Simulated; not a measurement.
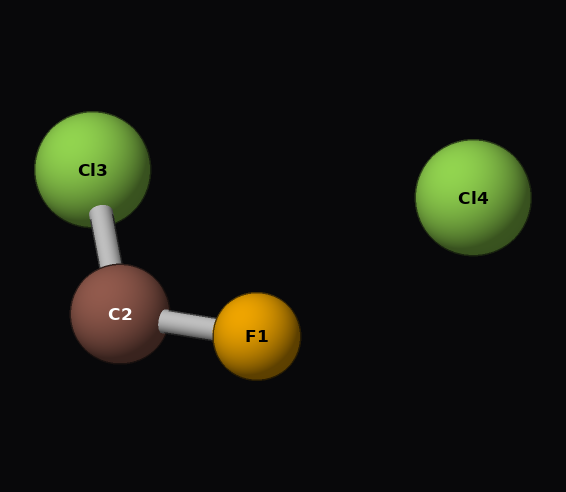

The questions are on Mulliken charges. Charge +1, singlet. The computed structure is the end point of a PBE0-D4/def2-TZVP optimisation. No frequency run is at hand to confirm it as a minimum. Properties computed with RKS PBE0-D4/def2-TZVP.

Question: Which atom carries the highest charge (most positive or least negative)?

Answer: Cl3 (0.43 e).

Question: And the lowest?

Answer: F1 (0.10 e).

List the Mulliken charges.

| atom | value (e) |
| --- | --- |
| F1 | 0.10 |
| C2 | 0.32 |
| Cl3 | 0.43 |
| Cl4 | 0.15 |

Mulliken values depend strongly on the basis set and can even reverse the polarity of a bond.

Time and hardware: the PBE0-D4/def2-TZVP run behind this (4 atoms in its input) took 19 s on 2 threads of Arm Neoverse V1. The host was shared with other jobs. The program was a development build.
